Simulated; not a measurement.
## puckered SnSe 3 layers, AB: gap against applied field, fitted and tested on a withheld row

System: puckered SnSe 3 layers, AB, 6 Sn and 6 Se in the cell. Cell as run: a = 4.311, b = 4.232, c = 32.414 Å, angles 90.0, 90.0, 90.0°, 12 atoms. From the study “3-layer puckered SnSe (AB) in a perpendicular field”.

Method: plane-wave DFT, PBE-D3(BJ), built-in PAW; response to a field along the normal, atoms held. The program's warnings: xc potential rough in thin density. Semilocal functionals give gaps that are too small, and excitons are not included. Spin-orbit coupling is left out, which matters for the bands of elements this heavy.

The smaller of the gaps on the path and on the k-mesh, counted as 0 under 0.03 eV.

Results; the value marked ? is withheld:

| applied field (V/Å) | gap (eV) |
| --- | --- |
| -0.25 | 0.6246 |
| -0.03 | 0.6491 |
| 0 | 0.6495 |
| 0.03 | 0.6491 |
| 0.15 | ? |
| 0.25 | 0.6246 |

Q: Fit the rows given and predict the gap at applied field = 0.15 V/Å.

**Law.** A field shifts band edges to first order where they sit on different layers and to second order through mixing, so the gap is fitted as a parabola in the field. In symbols, E_g = c0 + c1 F + c2 F², with gap in eV.

**Fit.** Least squares on 5 rows gives c0 = 0.649472, c1 = 0 and c2 = -0.397959.

| applied field (V/Å) | computed | fit | computed − fit |
| --- | --- | --- | --- |
| -0.25 | 0.6246 | 0.62460 | 0.00000 |
| -0.03 | 0.6491 | 0.64911 | -0.00001 |
| 0 | 0.6495 | 0.64947 | 0.00003 |
| 0.03 | 0.6491 | 0.64911 | -0.00001 |
| 0.25 | 0.6246 | 0.62460 | 0.00000 |

The linear term is 0 eV per V/Å and the quadratic one -0.398 eV per (V/Å)².

**Prediction.** At applied field = 0.15 V/Å the law predicts 0.64052 eV. The computed value is 0.6402 eV, 0.00032 below the prediction (under 0.1 % of it). The row lies between fitted rows, so this is an interpolation. The miss is 21 times the rms residual of the fit, 0.00002.

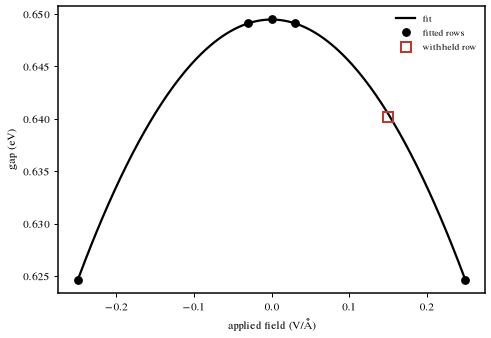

The rows, the fitted law and the withheld row.

Measured cost of this study's runs, whether or not they are used above (PBE-D3(BJ), SnSe, 12 atoms, k-mesh 10×10×1, cutoff 420 eV), all on 4 threads of Arm Neoverse V1, shared host:

| run | runs | wall time |
| --- | --- | --- |
| SCF, bands and DOS | 2 | 4.1 to 4.4 min each |
| SCF and bands | 4 | 4.1 to 4.3 min each |

[Hosts, paths, dates, database ids (printed as entryN), source tags and the programs' standing remarks are cut or masked in the printed files.]

[Maps of the electrostatic potential energy from the program leave out the sawtooth potential of an applied field or a dipole correction, so their vacuum need not be flat; planar profiles and work functions include it.]
